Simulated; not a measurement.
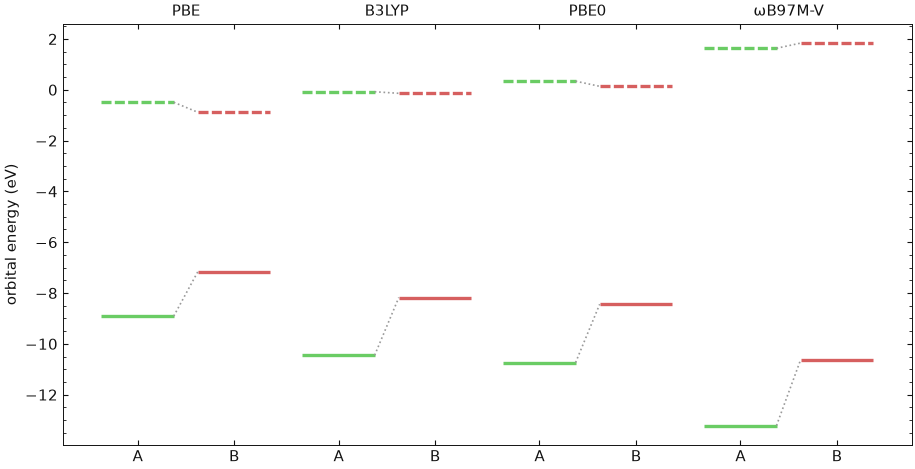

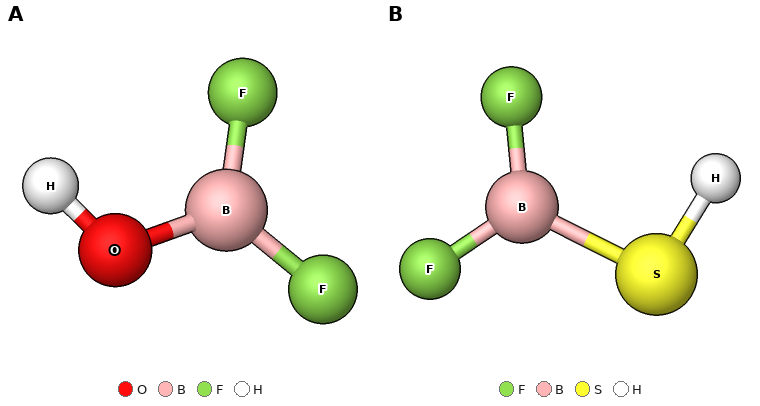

One change: A, BHOF₂ (SMILES OB(F)F), becomes B, BHSF₂ (SMILES FB(F)S). OH on B is replaced by SH. HOMO (solid) and LUMO (dashed) computed in def2-TZVPP at PBE0-D4/def2-TZVP geometries, both minima by their frequencies, gas phase. Empty levels above zero depend strongly on the basis.

What does the change do to HOMO and LUMO?

PBE: the HOMO rises by 1.75 eV, the LUMO falls by 0.39 eV, and the separation goes from 8.41 to 6.27 eV. B3LYP: the HOMO rises by 2.27 eV, the LUMO falls by 0.06 eV, and the separation goes from 10.37 to 8.04 eV. PBE0: the HOMO rises by 2.30 eV, the LUMO falls by 0.20 eV, and the separation goes from 11.07 to 8.58 eV. ωB97M-V: the HOMO rises by 2.59 eV, the LUMO rises by 0.20 eV, and the separation goes from 14.85 to 12.46 eV.

Do the functionals agree on the effect?

Not on every direction; the HOMO shift lies between 1.75 and 2.59 eV and the LUMO shift between −0.39 and 0.20 eV, while the separations themselves differ by up to 6.4 eV between functionals.
